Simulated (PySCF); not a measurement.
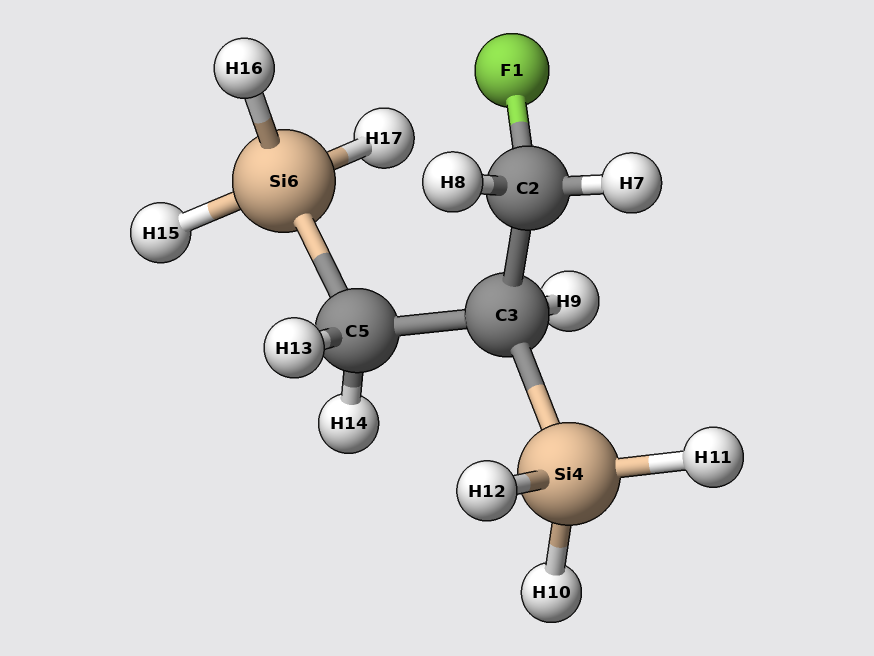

Every bond is drawn as one stick. Computed geometry: GFN2-xTB optimisation. No frequency run is at hand to confirm it as a minimum. Method: PBE0/pcSseg-1 (PySCF 2.14.0).

List the Mayer bond orders of F1–C2, C2–C3, C3–Si4, C3–C5, C5–Si6 (bonds between heavy atoms, one of each equivalent set).

```tsv
bond	Mayer order	length (Å)
F1–C2	0.86	1.381
C2–C3	1.02	1.515
C3–Si4	0.89	1.910
C3–C5	1.01	1.531
C5–Si6	0.89	1.911
```

The geometry is semi-empirical. Around Si such bond lengths and angles can be off by a tenth of an ångström or more and by several degrees, and values that hang on the shape move with them.

Time and hardware: the PBE0/pcSseg-1 NMR shielding run behind this (17 atoms in its input) took 29 s of wall time on one thread of Arm Neoverse V1, with a peak memory of 0.78 GiB. The host was shared with other jobs, which can slow a run.
